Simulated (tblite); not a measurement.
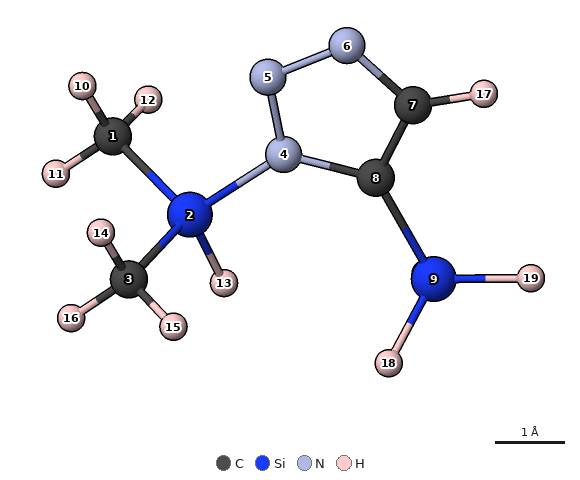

C₄H₁₁N₃Si₂, before the relaxation. The picture is a ball-and-stick view, seen face on.

Method: GFN2-xTB geometry optimisation, gas phase (tblite 0.8.0).

```xyz
20

C    -2.3735    0.3192   -1.2594
Si   -1.0887   -0.3507   -0.1239
C    -1.7596   -0.6230    1.5971
N     0.3247    0.7292   -0.0537
N     0.1323    2.0452    0.0959
N     1.3136    2.6294    0.1231
C     2.2641    1.6599    0.0179
C     1.6801    0.4048   -0.0830
Si    2.4911   -1.2745   -0.2450
H    -2.7607    1.2866   -0.9010
H    -3.2364   -0.3635   -1.3315
H    -1.9843    0.4607   -2.2648
H    -0.6731   -1.6825   -0.6366
H    -2.1007    0.3237    2.0309
H    -1.0158   -1.0416    2.2589
H    -2.6259   -1.3015    1.5823
H     3.3187    1.9054    0.0354
H     1.9568   -2.1676    0.8158
H     3.9530   -1.1137   -0.0870
H     2.1790   -1.8347   -1.5746
```

**What does the optimiser find from here?**

The largest moves after the best rigid fit, 0.28 Å, are those of H10 and H11. By element the largest moves are H 0.28 Å, N 0.18 Å, Si 0.13 Å, C 0.09 Å. Some distances before and after: C1–Si2 1.841 → 1.892 Å, N5–N6 1.318 → 1.275 Å, N4–C8 1.394 → 1.361 Å, Si2–C3 1.867 → 1.897 Å. Among the angles between lasting bonds that change: C3–Si2–H13 106.7° → 112.6°, C1–Si2–H13 108.0° → 113.7°, C1–Si2–N4 111.0° → 105.7°. The energy falls by 22.3 kJ/mol in 78 geometry steps.

Step by step:

| step | E − E(0), kJ/mol |
| --- | --- |
| 0 | 0.00 |
| 1 | -12.77 |
| 2 | -14.37 |
| 3 | -16.25 |
| 4 | -17.37 |
| 5 | -18.12 |
| 6 | -18.69 |
| 7 | -19.16 |
| 8 | -19.56 |
| 9 | -19.87 |
| 10 | -20.06 |
| 14 | -20.53 |
| 17 | -20.88 |
| 21 | -21.29 |
| 24 | -21.48 |
| 28 | -21.87 |
| 31 | -21.96 |
| 35 | -22.04 |
| 39 | -22.08 |
| 42 | -22.10 |
| 46 | -22.13 |
| 49 | -22.14 |
| 53 | -22.16 |
| 57 | -22.19 |
| 60 | -22.21 |
| 64 | -22.22 |
| 67 | -22.25 |
| 71 | -22.29 |
| 74 | -22.31 |
| 78 | -22.33 |

The structure at the end:

```xyz
20

C    -2.3667    0.4055   -1.2773
Si   -1.1133   -0.4698   -0.1619
C    -1.7288   -0.6495    1.6232
N     0.3031    0.5949   -0.1036
N     0.0607    1.9081    0.0042
N     1.1652    2.5410    0.0818
C     2.1755    1.6558    0.0280
C     1.6475    0.3822   -0.0902
Si    2.5091   -1.2681   -0.2093
H    -2.5212    1.4279   -0.9444
H    -3.3248   -0.1044   -1.2666
H    -2.0234    0.4461   -2.3070
H    -0.6125   -1.7347   -0.7162
H    -1.9497    0.3245    2.0524
H    -0.9870   -1.1278    2.2569
H    -2.6351   -1.2449    1.6673
H     3.1998    1.9645    0.0729
H     2.0243   -2.1494    0.8574
H     3.9424   -1.0227   -0.0542
H     2.2295   -1.8682   -1.5168
```

After the run, drawn alike:

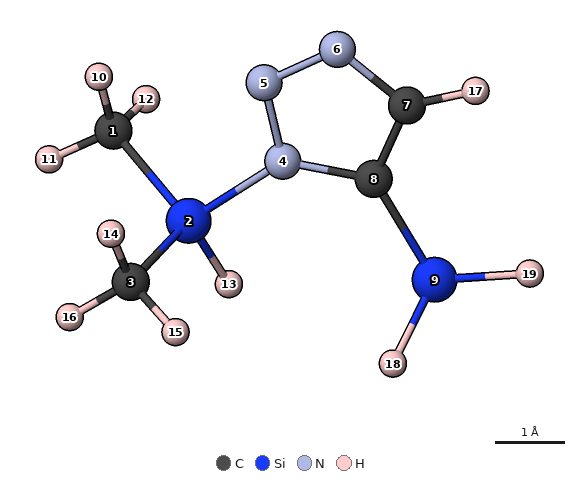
